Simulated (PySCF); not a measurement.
```yaml
atoms:
  - { symbol: C, position_ang: [0.0155, 2.4672, 0.2247] }
  - { symbol: N, position_ang: [0.0813, 1.6127, -0.5344] }
  - { symbol: Ga, position_ang: [-0.0463, -0.3974, -1.0573] }
  - { symbol: C, position_ang: [-1.7871, -0.6686, 0.0206] }
  - { symbol: N, position_ang: [-1.9363, -0.9203, 1.2442] }
  - { symbol: C, position_ang: [1.7291, -0.9022, -0.1662] }
  - { symbol: F, position_ang: [1.3826, -0.3600, 1.1071] }
  - { symbol: H, position_ang: [-0.0631, 3.2518, 0.9321] }
  - { symbol: H, position_ang: [-0.1972, -0.1612, -2.6012] }
  - { symbol: H, position_ang: [-2.7349, -0.5668, -0.5268] }
  - { symbol: H, position_ang: [-1.0713, -1.0244, 1.7810] }
  - { symbol: H, position_ang: [2.6439, -0.3788, -0.4665] }
  - { symbol: H, position_ang: [1.9795, -1.9515, 0.0248] }
```

Geometry: GFN2-xTB.

All numbers below come from wB97X-D/def2-SVPD, SCF density, gas phase in PySCF 2.14.0.

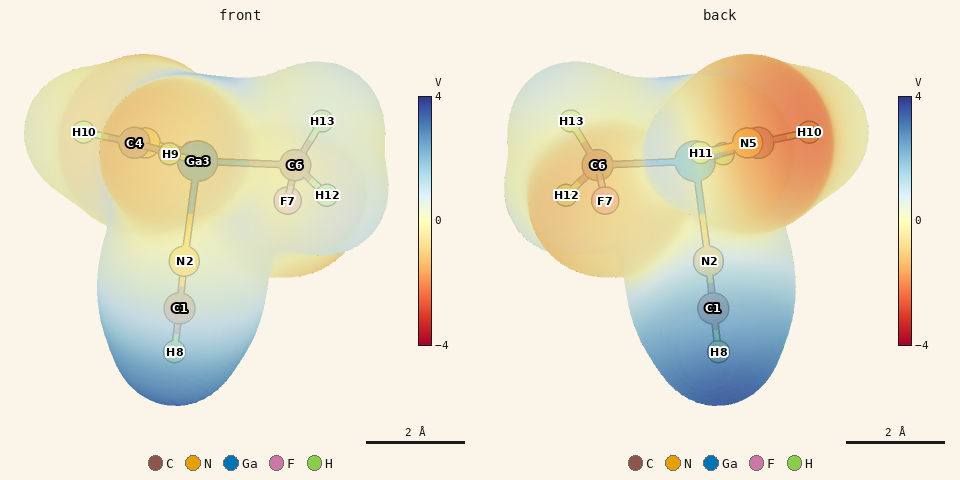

C₃H₆FGaN₂. The molecular electrostatic potential painted on the density surface at 0.002 e/bohr³, seen from the front and from behind; red is negative and blue positive.

Q: Which sites attract a positive test charge, and which a negative one?

A: A positive charge is drawn to the negative regions and a negative charge to the positive ones. The most negative region (about −2.2 V) lies over N5, the most positive (about +3.4 V) over H8. N5 is a likely acceptor of a hydrogen bond.

Cost: the TDDFT wB97X-D/def2-SVPD run behind this (13 atoms in its input) needed 96 s of wall time on one thread of Arm Neoverse N1, with a peak memory of 0.9 GiB. The host was shared, so the time is rough.
